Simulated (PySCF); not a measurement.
# CH7FSSi2: the cost of one run

The runs use PySCF 2.14.0, with density-fitted response routines of our own; the level of theory stands in each step. All values are computed, except where a source is named. Atoms count from 0, in the outputs and in this text.

## (1) Starting geometry

12 atoms, charge 0, multiplicity 1; geometry from: GFN2-xTB. The atoms were then displaced at random by about 0.01 Å, so the start is not that level's minimum.

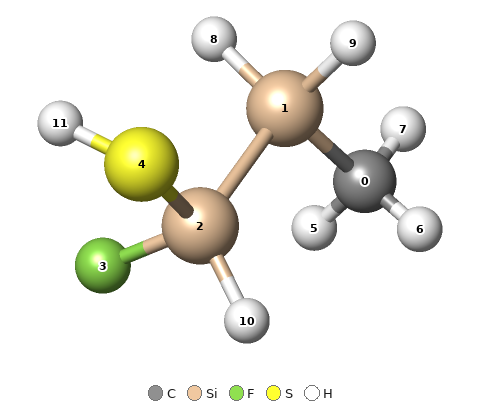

The starting geometry (carbon grey, silicon light orange, fluorine green, sulfur yellow, hydrogen white), atoms numbered; sticks join atoms by distance.

## (2) Relaxing the molecule at PBE0-D3(BJ)/def2-SVP

Job settings and geometry (Å):

```
{"job": {"xc": "PBE0", "basis": "def2-SVP", "d3": "d3bj", "grid": 1, "shake": 0.01, "kind": "geom"}, "charge": 0, "multiplicity": 1}
C      1.741830     0.793000     0.878200
Si    -0.122100     0.344610     0.867120
Si    -0.579550    -0.811080    -1.093490
F     -0.717140     0.274630    -2.280370
S     -2.436840    -1.895340    -1.065750
H      1.969730     1.441210     0.014000
H      2.367160    -0.064120     0.843170
H      1.996120     1.383310     1.762580
H     -0.929200     1.579060     0.994330
H     -0.419210    -0.472440     2.061470
H      0.354060    -1.764870    -1.669600
H     -3.185170    -0.836240    -1.320680
```

Launch:

```console
> OMP_NUM_THREADS=1 python probes_run.py task.json out
```

One launch serves the whole session: the jobs run in the order shown.

**Question.** How long does this first job take on 1 thread of Arm Neoverse V2, shared host, and how much memory does it need?

About 65 s, with a peak of 0.48 GiB.
